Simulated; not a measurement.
# MoF6: the cost of one run

Method: DFT PBE, scalar-relativistic, plane waves, PAW.

## 1. The starting structure

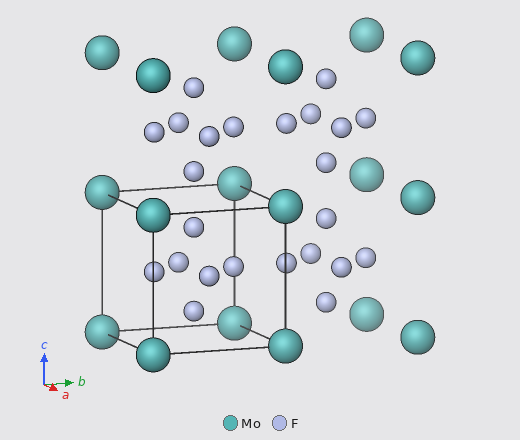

The starting structure, seen slightly off an axis (molybdenum teal, fluorine light blue). 1×2×2 cells are drawn. Atoms on the faces are drawn again on the opposite ones.

Structure file:

```cif
data_structure
_symmetry_space_group_name_H-M 'Pm-3m'
_symmetry_Int_Tables_number 221
_cell_length_a 5.0285
_cell_length_b 5.0285
_cell_length_c 5.0285
_cell_angle_alpha 90.000
_cell_angle_beta 90.000
_cell_angle_gamma 90.000
_cell_volume 127.15
loop_
_atom_site_label
_atom_site_type_symbol
_atom_site_symmetry_multiplicity
_atom_site_Wyckoff_symbol
_atom_site_fract_x
_atom_site_fract_y
_atom_site_fract_z
_atom_site_occupancy
Mo1 Mo 1 a 0.00000 0.00000 0.00000 1
F1 F 6 f 0.50000 0.50000 0.20000 1
```

This is candidate A: CaB6 type (Pm-3m, No. 221).

(A quick probe on a coarse mesh, which set the mesh and smearing, is not shown.)

## 3. Coarse relaxation (candidate A)

input.yaml

```yaml
crystal:
  lattice:
    - [5.0284930459, 0.0, 0.0]
    - [0.0, 5.0284930459, 0.0]
    - [0.0, 0.0, 5.0284930459]
  atoms:
    - { symbol: Mo, position: [0.0, 0.0, 0.0], spin: 4.73 }
    - { symbol: F, position: [0.5, 0.5, 0.2], spin: 0.84 }
    - { symbol: F, position: [0.5, 0.5, 0.8], spin: 0.84 }
    - { symbol: F, position: [0.2, 0.5, 0.5], spin: 0.84 }
    - { symbol: F, position: [0.8, 0.5, 0.5], spin: 0.84 }
    - { symbol: F, position: [0.5, 0.2, 0.5], spin: 0.84 }
    - { symbol: F, position: [0.5, 0.8, 0.5], spin: 0.84 }
basis:
  ecutwfc: 420
kpoints:
  mp_grid: { grid: [4, 4, 4] }
hamiltonian:
  xc: pbe
scf:
  occupations: { method: gaussian, width: 0.1 }
  lower_state_search: "off"
output:
  forces: true
  stress: true
  eigenvalues: true
  populations: true
magnetization:
  spin_polarized: true
relax:
  adjacent_minimum: "off"
  f_tol: 0.04
  max_steps: 70
  cell: { stress_tol: 0.4 }
```

Command:

```console
$ dft run input.yaml --threads 1 --pin off --max-ram 2560MiB --backend cpu --events-out ev --progress --plain --runs-dir out
```

What time and memory should one allow on 1 thread of Intel Xeon 6975P-C (Granite Rapids), shared host?

About 53 s, with a peak of 0.46 GiB.
